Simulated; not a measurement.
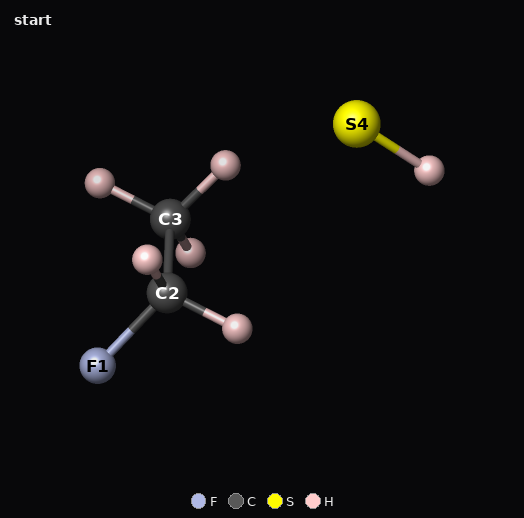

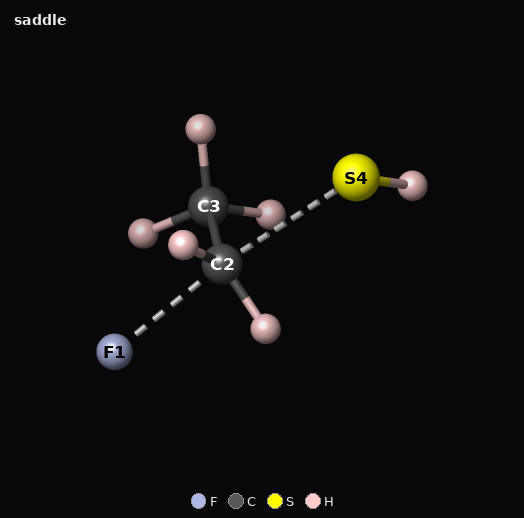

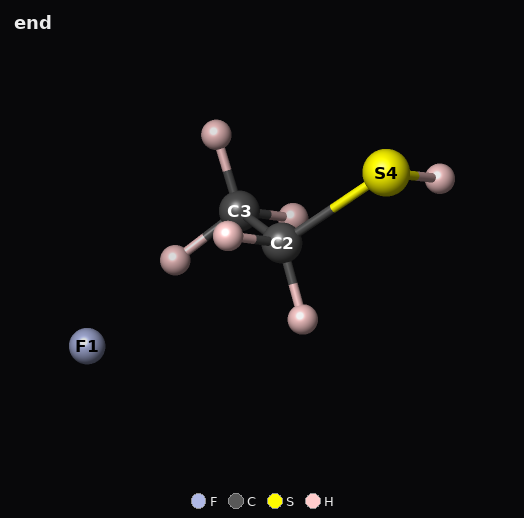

A saddle point and the two end points reached downhill from it. Broken sticks mark bonds that form or break. The species has charge −1 and is a spin singlet. Geometries: PBE0-D4/def2-TZVPD; all other levels are single points on them, and energies count from the start as drawn. Program: an electronic-structure code. In CBS estimates cores are frozen, and CCSD(T) − MP2 is taken in the smaller basis.

Which bonds form and which break from start to end?

Answer. Formed: C2–S4; broken: F1–C2. At the saddle point C2···S4 is 2.36 Å, F1···C2 is 1.94 Å.

Give the electronic barrier and the reaction energy from start to end in kcal/mol (no zero-point energy) with CCSD(T)/CBS (MP2 limit from def2-TZVPPD and def2-QZVPPD plus CCSD(T) − MP2); PBE-D4/def2-SVP.

```tsv
level	barrier	reaction energy
CCSD(T)/CBS (MP2 limit from def2-TZVPPD and def2-QZVPPD plus CCSD(T) − MP2)	27.0	+8.5
PBE-D4/def2-SVP	24.5	+21.4
```

Run times: 3 of the runs behind this (PBE-D4/def2-SVP; inputs of 10 atoms) took 0.6 to 0.7 s of wall time each, on 4 threads of Arm Neoverse V1. Launch command: `dft run in.yaml --threads 4 --pin off --events-out ev --progress --plain --max-ram 9574MiB`. The hosts were shared, so the times are rough. The program was a development build.
